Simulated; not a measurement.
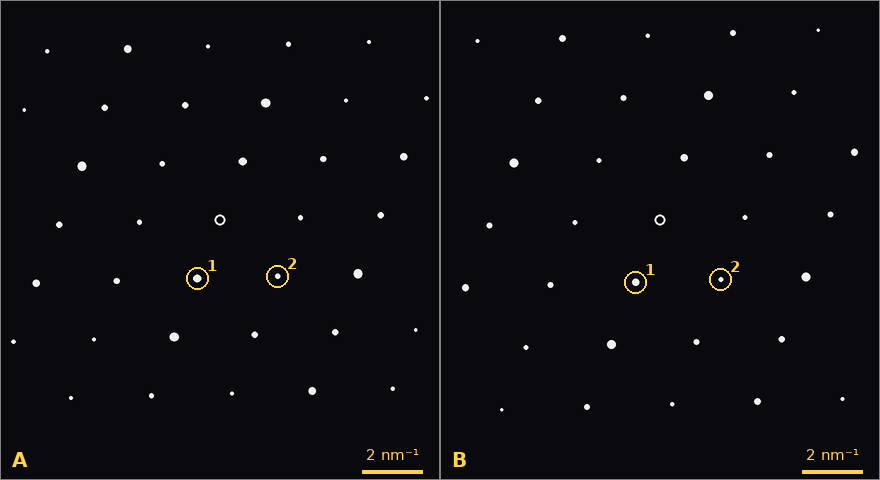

Kinematic electron diffraction patterns (200 kV, B = 0.5 Å², same scale) along [100] of the run's own cell, for the start and the end of one relaxation of YB2Os2 with DFT, PAW plane waves, r2scan. k mesh 7×7×7. The start is a generated model structure, and the relaxation ends in the nearest stationary point of its symmetry, not necessarily the ground state. Spot 1 is 0 0 -1 and spot 2 is 0 1 0 in both.

Start structure:

```
CELL_PARAMETERS angstrom
0.00000 3.77986 0.00000
3.77986 0.00000 0.00000
1.88993 1.88993 -4.42881
ATOMIC_POSITIONS crystal
Y 0.00000 0.00000 0.00000
Os 0.75000 0.25000 0.50000
Os 0.25000 0.75000 0.50000
B 0.37500 0.37500 0.25000
B 0.62500 0.62500 0.75000
```

### Which pattern belongs to the start structure, and which to the relaxed one?

B is the start: its cell gives d(1) = 4.429 Å, d(2) = 3.477 Å and an angle of 66.9°. A is the relaxed structure, with d(1) = 4.713 Å (+6.4 %), d(2) = 3.680 Å (+5.8 %) and 67.0°.

### What did the relaxation do to the structure and the energy?

The volume changed by +19.0 % to 15.06 Å³ an atom; with the mean shift removed, the atoms moved by up to 0.49 Å relative to the cell (B most); the space group stayed I4/mmm (No. 139); the free energy fell by 130 meV an atom. Relaxed cell: a = 3.997 Å, b = 3.997 Å, c = 5.495 Å, α = 68.67°, β = 68.67°, γ = 90.00°.

Time and hardware: the run behind this (5 atoms in its input) took 2.1 min on 2 threads of Arm Neoverse V1, with a peak memory of 0.62 GiB. Command: `dft run input.yaml --threads 2 --pin off --max-ram 2560MiB --backend cpu --events-out ev --progress --plain --runs-dir out`. The host was shared with other jobs. The program was a development build.
